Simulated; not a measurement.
**RuIBr (1T monolayer (Janus)): the gap up the ladder of methods**

What gap does each level of theory give for RuIBr (1T monolayer (Janus)), and in what time?

Method: density functionals, hybrids and G0W0, plane waves, PAW.

**1. The starting structure**

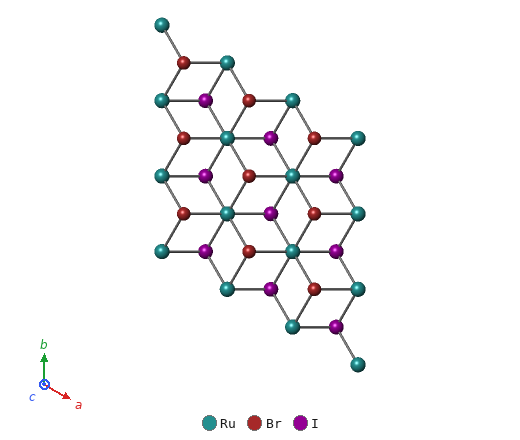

The cell as given, from above (ruthenium teal, bromine red, iodine purple). 3×3×1 cells are drawn. Some periodic images of atoms are drawn too.

The cell holds 3 atoms: 1 Ru, 1 Br and 1 I. Cell: a = 3.905 Å, b = 3.905 Å, c = 28.700 Å, α = 90.0°, β = 90.0°, γ = 120.0°. Vacuum lies along c.

The structure was relaxed with PBE. The runs that relaxed it are not among those shown. Spin-orbit coupling is left out unless a step names it. The default PAW set here is soft_2. Its files were made with PBE. The Coulomb interaction is cut off across the vacuum.

**2. PBE on the 6×6×1 mesh**

Levels along a band path and on the mesh show where this functional puts the band edges.

This step: DFT, PBE, plane waves, PAW.

input.yaml reads:

```yaml
crystal:
  lattice:
    - [3.9048318682, 0.0, 0.0]
    - [-1.9524159341, 3.3816835953, 0.0]
    - [0.0, 0.0, 28.7]
  atoms:
    - { symbol: Ru, position: [0.0, 0.0, 0.4991747344] }
    - { symbol: Br, position: [0.3333333333, 0.6666666667, 0.547480583] }
    - { symbol: I, position: [0.6666666667, 0.3333333333, 0.452519417] }
  periodic: [true, true, false]
kpoints:
  mp_grid: { grid: [6, 6, 1] }
  band_path:
    path:
      - [0, 0, 0]
      - [0.5, 0, 0]
      - [0.3333333333333, 0.3333333333333, 0]
      - [0, 0, 0]
    npoints: 10
hamiltonian:
  xc: pbe
scf:
  occupations: { method: fermi_dirac, width: 0.02 }
  n_extra_bands: 5
output:
  eigenvalues: true
  write_density: true
  write_potential: true
  elf: true
  volumetric_format: npy
```

Command:

```console
$ dft run input.yaml --threads 8 --pin off --max-ram 13824MiB --backend cpu --events-out ev --progress --plain --runs-dir out
```

Numbers of over 12 decimals in the logs are rounded to 6 here.

Log:

```text
scf.n_extra_bands = 5 over 20 filled bands (N_el = 40.0): the run solves 25 bands
Engine: dft, aarch64-unknown-linux-gnu
Pseudopotentials: kind: paw
Pseudopotential: Ru, paw, valence charge 16, recommended cutoff 420 eV (normal), Ru.paw
Pseudopotential: Br, paw, valence charge 7, recommended cutoff 420 eV (normal), Br.paw
Pseudopotential: I, paw, valence charge 17, recommended cutoff 420 eV (normal), I.paw
Functional definition: PBE
  parameter kappa = 0.804
  parameter beta = 0.066725
  exchange = pbe_x(kappa = kappa, mu = beta*pi^2/3)
  correlation = pbe_c(beta = beta)
Crystal: 3 atoms, lattice volume = 378.981 Å³
Basis set: ecut = 420 eV, 7487 PW (Γ)
Bands: 25, of which v1, the nominal top of the filled ones, is band 20 counted from 1 (19 counted from 0)
Symmetry: 6 space group operations
Space group: P3m1 (ITA 156), of the structure as read, at distance tolerance 7.2e-5 Å
k-points: 7 of 36 (time reversal used)
Non-local potential: Ru, projectors of the file, l = 0: 3, l = 1: 2, l = 2: 2, l = 3: 1
Non-local potential: Br, projectors of the file, l = 0: 2, l = 1: 2, l = 2: 2
Non-local potential: I, projectors of the file, l = 0: 2, l = 1: 2, l = 2: 2, l = 3: 2
PAW form: soft (Blöchl's): semilocal exchange-correlation on the pseudo side does not see the compensation charge
PAW one-centre angular grid: Ru, 590 points (default); XC on 64 Gauss nodes
PAW one-centre angular grid: Br, 110 points (default); XC on 64 Gauss nodes
PAW one-centre angular grid: I, 590 points (default); XC on 64 Gauss nodes
Initial density: superposition of atomic densities (neutral atoms: chi_scale 0, normalization atom), corrected by the library's trained network
Initial wavefunctions: pseudopotential atomic-orbital guess
Functional: x = pbe(κ = 0.804, μ = 0.219515), c = pbe(β = 0.066725)
SCF iter   1: F=—  HF=-16174.848214 eV  |F-HF|=—  |Δ(HF+E_count)|=         —  Δρ=1.74e-3  dr2=1.14e-2  ethr=1.77e-3  ⟨swp⟩=16.4  Hψ=1497  notcnv=0
preconditioner: auto → Resta (q_TF=auto, 1.876 Å⁻¹)  ε∞=2.0  [insulator: Δε(μ)=1.241 eV  Ē_g=8.828 eV  σ=0.020 eV  W_gap=1.00  n_scr=34 (ndim 8)  ℏωp=8.9 eV  f_vac=0.772  D(μ)=0.00/eV (n_scr^D=0)  ε∞_Penn≈2.0  vacuum switching on, ρ_ref=5.7e-3 e/Å³]
SCF iter   2: F=—  HF=-16174.849915 eV  |F-HF|=—  |Δ(HF+E_count)|=   1.70e-3  Δρ=1.02e-3  dr2=7.37e-3  ethr=2.86e-5  ⟨swp⟩=4.9  Hψ=533  notcnv=0  defer=7
SCF iter   3: F=—  HF=-16174.849125 eV  |F-HF|=—  |Δ(HF+E_count)|=   7.90e-4  Δρ=4.56e-4  dr2=6.41e-4  ethr=1.84e-5  ⟨swp⟩=2.9  Hψ=265  notcnv=0  defer=7
SCF iter   4: F=—  HF=-16174.849609 eV  |F-HF|=—  |Δ(HF+E_count)|=   4.84e-4  Δρ=1.67e-4  dr2=1.91e-4  ethr=1.60e-6  ⟨swp⟩=3.3  Hψ=319  notcnv=0  defer=7
SCF iter   5: F=—  HF=-16174.849698 eV  |F-HF|=—  |Δ(HF+E_count)|=   8.92e-5  Δρ=8.64e-5  dr2=4.07e-5  ethr=4.78e-7  ⟨swp⟩=3.0  Hψ=310  notcnv=0  defer=7
SCF iter   6: F=—  HF=-16174.849845 eV  |F-HF|=—  |Δ(HF+E_count)|=   1.47e-4  Δρ=3.19e-5  dr2=2.98e-6  ethr=1.02e-7  ⟨swp⟩=3.1  Hψ=347  notcnv=0  defer=7
SCF iter   7: F=—  HF=-16174.849855 eV  |F-HF|=—  |Δ(HF+E_count)|=   9.54e-6  Δρ=9.82e-6  dr2=4.18e-7  ethr=7.44e-9  ⟨swp⟩=3.3  Hψ=315  notcnv=0  defer=7
SCF iter   8: F=-16174.849856 eV  HF=-16174.849856 eV  |F-HF|=2.17e-8  |Δ(HF+E_count)|=   1.03e-6  Δρ=1.71e-6  dr2=1.15e-8  ethr=2.50e-10  ⟨swp⟩=15.1  Hψ=696  notcnv=0
SCF 1 converged in 8 iterations: F = -16174.849856 eV  dr2 = 1.15e-8
[...]
NSCF: frozen V_eff on 31 k-points
WARN: The output density's exchange-correlation potential varies sharply where the density is thin. Do not read a vacuum level from v_tot or v_xc, or from such a field of the output density. On a cell that repeats whose density bears no net charge and no dipole along the vacuum's axis use v_es (v_loc + v_h of the components); under efield.dipole_correction with no amplitude use v_es + v_field, which holds any externa [...]
SCF converged after 8 iterations
Free energy (F): -16174.849856 eV
Harris-Foulkes:  -16174.849856 eV  (|F-HF|=2.17e-8)
Internal energy: -16174.849856 eV  (E = F + TS)
E sigma→0 (E₀):  -16174.849856 eV
Fermi energy:    -4.145937 eV
--- Per-component energies (eV) ---
  E_band       = -1154.551312
  E_kinetic    = 838.728545
  E_local      = -68521.259446  (includes V_loc(G=0)·N_el)
  E_nonlocal   = 326.665181
  E_hartree    = 33661.922895
  E_xc         = -581.562228
  E_vxc        = -469.459337  (∫ρ·V_xc dr)
  E_paw        = -10526.058536  (= ΣΔE_a)
  E_vpaw       = -653.070166  (= ΣTr[D̂ρ^β])
  E_aug_tail   = -0.000180  (compensation charges beyond the density's cutoff)
  E_ewald      = 28626.713913
  E_smearing   = -0.000000  (= −TS)
  E_closure    = 0.000000  (closes the sum)
  Σ components = -16174.849856   (vs F -16174.849856, Δ=0.00e0)
--- Band table (eV; the first three rows and the last of 7) ---
  k-point 0: bands = [... 16 lower, -6.7586, -5.8625, -5.8625, -4.9676, -2.6725, -2.6725, -1.3232 (-1.3236°), -0.4472, ... 1 higher]
  k-point 1: bands = [... 16 lower, -6.8797, -5.6717, -5.3487, -4.7819, -3.4731, -2.9134, -0.7533 (-0.7546°), 0.0470, ... 1 higher]
  k-point 2: bands = [... 16 lower, -7.3021, -5.7085, -5.1770, -4.8981, -3.3956, -2.9728, -0.3141 (-0.3142°), 0.5729, ... 1 higher]
  k-point 6: bands = [... 16 lower, -8.2748, -5.5537, -5.0036, -4.9598, -3.5270, -3.2158, 0.9055, 1.4495, ... 1 higher]
  ° read free of the cell's end (the report's vacuum.weakly_bound_levels)
```

Elapsed: 3.8 s, on 8 threads of Arm Neoverse V1, shared host; peak memory 0.81 GiB.

In the SCF lines HF is the Harris–Foulkes energy and dr2 the Hartree energy of the density residual, in eV; the loop may stop once dr2 is under the threshold and the program's other checks hold. Hψ counts applications of the Hamiltonian.

Numbers from this step:

```yaml
filled_bands: 20
gap: 1.147 eV
valence_top_at: k = (0.200, 0.000, 0.000)
conduction_bottom_at: k = (0.250, 0.000, 0.000)
least_direct_gap: 1.165 eV
cell_height: 28.70 Å
thickness_between_outer_atoms: 2.725 Å
ionisation_potential_top_face: 5.182 eV
electron_affinity_top_face: 4.034 eV
```

Over mesh and path the gap is 1.147 eV, from k = (0.200, 0.000, 0.000) to k = (0.250, 0.000, 0.000). The least direct gap found is 1.165 eV, at k = (0.250, 0.000, 0.000). On the 6×6×1 mesh alone the same run gives 1.255 eV, so that mesh misses an edge of PBE: 1.255 − 1.147 = +0.108 eV. The program's warnings for this run: xc potential rough in thin density.

**3. PBE+SOC on the 6×6×1 mesh**

This run has two-component orbitals with spin-orbit coupling.

This step: DFT, PBE with spin-orbit coupling, plane waves, PAW.

input.yaml, as its differences from that of step 2:

```diff
@@ -23,8 +23,7 @@
   occupations: { method: fermi_dirac, width: 0.02 }
-  n_extra_bands: 5
+  n_extra_bands: 10
+magnetization:
+  noncollinear: true
+  spin_orbit: true
 output:
   eigenvalues: true
-  write_density: true
-  write_potential: true
-  elf: true
-  volumetric_format: npy
```

Log:

```text
[...]
non-collinear run that drives no moment, with spin-orbit: no starting moment large enough to seed its density (crystal.atoms[].spin), no starting occupations that ask for one, no magnetisation constraint and no magnetic field, so the semilocal B_xc is pinned to zero
Crystal: 3 atoms, lattice volume = 378.981 Å³
Basis set: ecut = 420 eV, 7487 PW (Γ)
Bands: 50, of which v1, the nominal top of the filled ones, is band 40 counted from 1 (39 counted from 0)
Symmetry: 6 space group operations + 6 with time reversal
[...]
k-points: 7 of 36 (time reversal used)
Projection manifold: j_resolved (fully-relativistic pseudo-atomic orbitals)
[...]
SCF iter   1: F=—  HF=-16180.067797 eV  |F-HF|=—  |Δ(HF+E_count)|=         —  Δρ=2.74e-2  dr2=1.29e0  dr2_m=0.00e0 (ungated)  ethr=3.10e-3  |M|=0.00e0 ∫|m|=0.00e0 μB  |m|>n=0.0e0 m-floor=0.0e0 τ_xc=0.0e0  β_m=0.30  ⟨swp⟩=22.7  Hψ=2953  notcnv=0
[...]
Magnetization: |M| = 0.0000 μB,  M = (+0.0000, +0.0000, +0.0000) μB
Absolute magnetization: 0.0000 μB (∫|m|)
  site 0: m = (+0.0000, +0.0000, +0.0000) μB, |m| = 0.0000 μB  (R = 1.08 Å)
  site 1: m = (+0.0000, +0.0000, +0.0000) μB, |m| = 0.0000 μB  (R = 1.09 Å)
  site 2: m = (+0.0000, +0.0000, +0.0000) μB, |m| = 0.0000 μB  (R = 1.08 Å)
Free energy (F): -16179.813820 eV
[...]
Internal energy: -16179.813820 eV  (E = F + TS)
E sigma→0 (E₀):  -16179.813820 eV
Fermi energy:    -4.126029 eV
[...]
--- Band table (eV; the first three rows and the last of 7) ---
  k-point 0: bands = [... 36 lower, -5.8533, -5.8533, -4.9470, -4.9470, -2.7925, -2.7925, -2.5412, -2.5412, ... 6 higher]
  k-point 1: bands = [... 36 lower, -5.3551, -5.3449, -4.7743, -4.7347, -3.4746, -3.4631, -2.9146, -2.8923, ... 6 higher]
  k-point 2: bands = [... 36 lower, -5.1981, -5.1980, -4.8777, -4.8447, -3.3933, -3.3903, -2.9703, -2.9527, ... 6 higher]
  k-point 6: bands = [... 36 lower, -5.1069, -5.0009, -4.8961, -4.8851, -3.5292, -3.5084, -3.2380, -3.1812, ... 6 higher]
  ° read free of the cell's end (the report's vacuum.weakly_bound_levels)
[key lines of the parts left out:]
SCF converged after 10 iterations
```

The job ended after 21 s (8 threads; peak memory 2.1 GiB).

This step gave:

| Property | Result |
| --- | --- |
| filled bands | 40 |
| gap | 1.105 eV |
| valence top at | k = (0.200, 0.000, 0.000) |
| conduction bottom at | k = (0.250, 0.000, 0.000) |
| least direct gap | 1.120 eV |
| cell height | 28.70 Å |
| thickness between outer atoms | 2.725 Å |
| ionisation potential (top face) | 5.139 eV |
| electron affinity (top face) | 4.034 eV |

Over mesh and path the gap is 1.105 eV, from k = (0.200, 0.000, 0.000) to k = (0.250, 0.000, 0.000). The least direct gap found is 1.120 eV, at k = (0.250, 0.000, 0.000). On the 6×6×1 mesh alone the same run gives 1.205 eV, so that mesh misses an edge of PBE+SOC: 1.205 − 1.105 = +0.100 eV. PBE+SOC against PBE: 1.105 − 1.147 = −0.042 eV, with the same mesh, set of files (read in its fully relativistic form for the spin-orbit run) and cutoff, and both edges at the same k points.

**4. r2SCAN on the 6×6×1 mesh**

r2SCAN is a meta-GGA: it depends on the kinetic-energy density as well as on the density and its gradient.

This step: DFT, r2SCAN, plane waves, PAW.

input.yaml reads:

```yaml
crystal:
  lattice:
    - [3.9048318682, 0.0, 0.0]
    - [-1.9524159341, 3.3816835953, 0.0]
    - [0.0, 0.0, 28.7]
  atoms:
    - { symbol: Ru, position: [0.0, 0.0, 0.4991747344] }
    - { symbol: Br, position: [0.3333333333, 0.6666666667, 0.547480583] }
    - { symbol: I, position: [0.6666666667, 0.3333333333, 0.452519417] }
  periodic: [true, true, false]
kpoints:
  mp_grid: { grid: [6, 6, 1] }
  band_path:
    path:
      - [0.0, 0.0, 0.0]
      - [0.5, 0.0, 0.0]
      - [0.3333333333, 0.3333333333, 0.0]
      - [0.2, 0.0, 0.0]
      - [0.25, 0.0, 0.0]
    npoints: 1
hamiltonian:
  xc: r2scan
scf:
  occupations: { method: fixed }
  n_extra_bands: 5
output:
  eigenvalues: true
  write_density: true
  write_potential: true
  elf: true
  volumetric_format: npy
```

Log:

```text
[...]
Crystal: 3 atoms, lattice volume = 378.981 Å³
Basis set: ecut = 500 eV, 9615 PW (Γ), exchange–correlation on 120×120×864 points (64 copies of the dense FFT grid, shifted against one another)
Bands: 25, of which v1, the nominal top of the filled ones, is band 20 counted from 1 (19 counted from 0)
Symmetry: 6 space group operations
[...]
k-points: 7 of 36 (time reversal used)
[...]
k-point 1: bands = [... 16 lower, -7.2301, -6.0144, -5.7254, -5.1380, -3.4449, -2.9128, -0.3244 (-0.3324°), 0.4166, ... 1 higher]
  k-point 2: bands = [... 16 lower, -7.6616, -6.0299, -5.5778, -5.2830, -3.3551, -2.9640, -0.0176 (-0.0176°), 0.9268, ... 1 higher]
  k-point 6: bands = [... 16 lower, -8.6226, -5.9586, -5.3866, -5.3540, -3.5098, -3.1616, 1.1545, 1.8087, ... 1 higher]
  ° read free of the cell's end (the report's vacuum.weakly_bound_levels)
[key lines of the parts left out:]
SCF converged after 9 iterations
Free energy (F): -16212.031338 eV
Fermi energy:    -5.138043 eV
```

Elapsed: 4.8 s, on 8 threads; peak memory 1.4 GiB.

Numbers from this step:

| Item | Value |
| --- | --- |
| gap | 1.548 eV |
| valence top at | k = (0.200, 0.000, 0.000) |
| conduction bottom at | k = (0.250, 0.000, 0.000) |
| least direct gap | 1.573 eV |
| ionisation potential (top face) | 5.555 eV |
| electron affinity (top face) | 4.008 eV |

Over mesh and listed points the gap is 1.548 eV, from k = (0.200, 0.000, 0.000) to k = (0.250, 0.000, 0.000). The least direct gap found is 1.573 eV, at k = (0.250, 0.000, 0.000). On the 6×6×1 mesh alone the same run gives 1.628 eV, so that mesh misses an edge of r2SCAN: 1.628 − 1.548 = +0.080 eV. r2SCAN against PBE: 1.548 − 1.147 = +0.401 eV. The runs also differ in plane-wave cutoff (420 eV and 500 eV), so how much of this comes from the functional alone is not known. The program's warnings for this run: xc potential rough in thin density.

**5. HSE06 on the 3×3×1 mesh**

HSE06 mixes in a quarter of exact exchange at short range.

This step: DFT, HSE06, plane waves, PAW.

input.yaml, as its differences from that of step 4:

```diff
@@ -11,3 +11,3 @@
 kpoints:
-  mp_grid: { grid: [6, 6, 1] }
+  mp_grid: { grid: [3, 3, 1] }
   band_path:
@@ -21,3 +21,3 @@
 hamiltonian:
-  xc: r2scan
+  xc: hse06
 scf:
@@ -25,2 +25,3 @@
   n_extra_bands: 5
+  convergence: { dr2_threshold: 1.0e-10 }
 output:
```

Log:

```text
[...]
exact exchange: scf.exx.singularity resolves to wigner_seitz, which cuts the screened interaction at the faces of the exchange supercell's Wigner-Seitz cell, so that each pair interacts once, at the shortest of its separations (the periodic images that this leaves out come, for a point-like exchange hole, to about 0.001 eV on a filled level). The cut falls within the interaction's reach, and what an exchange supercel [...]
[...]
Internal energy: -16183.852361 eV  (E = F + TS)
E sigma→0 (E₀):  -16183.852361 eV
Fermi energy:    -6.069123 eV
[...]
--- Band table (eV) ---
  k-point 0: bands = [... 16 lower, -7.4602, -7.0094, -7.0094, -6.0691, -2.2356, -2.2356, -1.0642, -0.2666, ... 1 higher]
  k-point 1: bands = [... 16 lower, -8.0797, -6.7646, -6.3857, -6.0734, -2.9049, -2.4668, -0.0098, 0.8231, ... 1 higher]
  k-point 2: bands = [... 16 lower, -9.0474, -6.8733, -6.1726, -6.1572, -3.0505, -2.6342, 1.3257, 1.8284, ... 1 higher]
  the weakly bound empty levels are not read free of the cell's end (exact_exchange)
[key lines of the parts left out:]
Free energy (F): -16183.852361 eV
```

The job ended after 33 s (8 threads; peak memory 1.2 GiB; 3.6 min of CPU time).

Numbers from this step:

* gap: 2.677 eV
* valence top at: k = (0.200, 0.000, 0.000)
* conduction bottom at: k = (0.250, 0.000, 0.000)
* least direct gap: 2.687 eV
* ionisation potential (top face): 6.243 eV
* electron affinity (top face): 3.567 eV
* exact-exchange fraction: 0.25

Over mesh and listed points the gap is 2.677 eV, from k = (0.200, 0.000, 0.000) to k = (0.250, 0.000, 0.000). The least direct gap found is 2.687 eV, at k = (0.200, 0.000, 0.000). On the 3×3×1 mesh alone the same run gives 3.019 eV, so that mesh misses an edge of HSE06: 3.019 − 2.677 = +0.342 eV. HSE06 against PBE: 2.677 − 1.147 = +1.530 eV. The runs also differ in mesh (6×6×1 and 3×3×1), so how much of this comes from the functional alone is not known. The program's warnings for this run: xc potential rough in thin density.

**6. PBE0 on the 3×3×1 mesh**

PBE0 mixes in a quarter of exact exchange at all distances.

This step: DFT, PBE0, plane waves, PAW.

input.yaml, as its differences from that of step 5:

```diff
@@ -21,3 +21,3 @@
 hamiltonian:
-  xc: hse06
+  xc: pbe0
 scf:
@@ -25,3 +25,2 @@
   n_extra_bands: 5
-  convergence: { dr2_threshold: 1.0e-10 }
 output:
```

Log:

```text
[...]
Crystal: 3 atoms, lattice volume = 378.981 Å³
Basis set: ecut = 420 eV, 7487 PW (Γ)
Bands: 25, of which v1, the nominal top of the filled ones, is band 20 counted from 1 (19 counted from 0)
Symmetry: 6 space group operations
[...]
k-points: 3 of 9 (time reversal used)
[...]
SCF iter   1: F=—  HF=-16174.870122 eV  |F-HF|=—  |Δ(HF+E_count)|=         —  Δρ=2.10e-3  dr2=9.51e-3  ethr=1.77e-3  ⟨swp⟩=16.0  Hψ=412  notcnv=0
[...]
Internal energy: -16182.397404 eV  (E = F + TS)
E sigma→0 (E₀):  -16182.397404 eV
Fermi energy:    -6.475862 eV
[...]
--- Band table (eV) ---
  k-point 0: bands = [... 16 lower, -7.8326, -7.4187, -7.4187, -6.4759, -1.8721, -1.8721, -0.7911, -0.0655, ... 1 higher]
  k-point 1: bands = [... 16 lower, -8.4619, -7.1726, -6.7950, -6.4810, -2.5368, -2.0959, 0.3207, 1.0658, ... 1 higher]
  k-point 2: bands = [... 16 lower, -9.4474, -7.2942, -6.5814, -6.5669, -2.6810, -2.2567, 1.6897, 2.1833, ... 1 higher]
  the weakly bound empty levels are not read free of the cell's end (exact_exchange)
[key lines of the parts left out:]
Free energy (F): -16182.397404 eV
```

Wall time 34 s (8 threads); peak memory 1.2 GiB.

Numbers from this step:

- gap: 3.388 eV
- valence top at: k = (0.200, 0.000, 0.000)
- conduction bottom at: k = (0.200, 0.000, 0.000)
- least direct gap: 3.388 eV
- ionisation potential (top face): 6.627 eV
- electron affinity (top face): 3.239 eV
- exact-exchange fraction: 0.25

Over mesh and listed points the gap is 3.388 eV, direct, at k = (0.200, 0.000, 0.000). On the 3×3×1 mesh alone the same run gives 3.795 eV, so that mesh misses an edge of PBE0: 3.795 − 3.388 = +0.407 eV. PBE0 against HSE06: 3.388 − 2.677 = +0.711 eV. Mesh, set of files and cutoff are the same, but the conduction bottom lies at another k point, so this need not be the shift of one pair of states. The program's warnings for this run: xc potential rough in thin density.

[end of part 1 of 2]

[Paths, hosts, dates, memory and timing lines, banners, echoed tables and standing remarks are left out of the program output.]

[Logs are printed without paths, hosts, clocks, repeated set-up lines and the standing remarks that a program may print on its own settings, such as how far it seeks lower states.]

[Runs of the session that timed out or met a known fault of the program may be left out.]

[Cells called generated may have been cut or substituted from an entry of the Crystallography Open Database or the Materials Project.]

[Hosts, paths, dates, database ids (printed as entryN), source tags and the programs' standing remarks are cut or masked in the printed files.]
